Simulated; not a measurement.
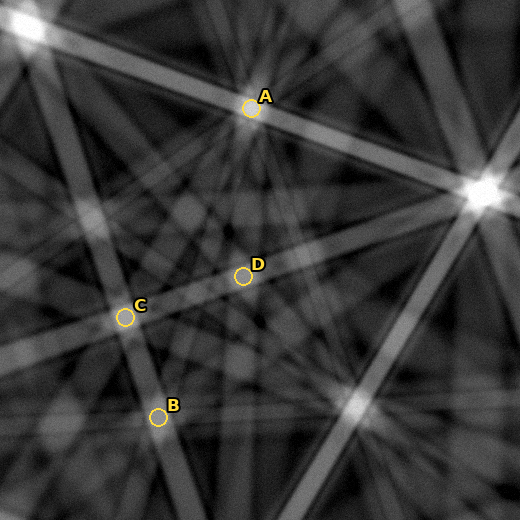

Simulated Kikuchi (electron backscatter) pattern at 10 kV: kinematic bands of width 2θ(Bragg) in gnomonic projection, seen from the camera side; the frame spans ±37° from its centre. Crystal: ThGe2, space group I4/mmm (No. 139), a = 4.18 Å, c = 8.25 Å. Structure: the geometry relaxed at fixed volume with DFT PBEsol, scalar-relativistic, plane waves, PAW; the starting structure was generated, so it need not be a known form of this composition.

Pole A is [1-11] and pole B is [311].

Q: Index the poles C and D.

A: C is [301], 37.7° from A and 15.6° from B. D is [302], 26.3° from A and 24.7° from B.

Q: Which band joins B and C, and how wide is it?

A: It comes from the planes common to both zones. The strongest order is 1 0 -3 with d = 2.297 Å, so the band is 2θ = 3.0° wide (λ = 0.1220 Å). Other orders of the same planes (2 0 -6) lie on the same centre line with other widths.

Time and hardware: the PBEsol fixed-volume relaxation behind this (3 atoms in its input) needed 8.7 s of wall time on 4 threads (processor not recorded). The program was a development build.
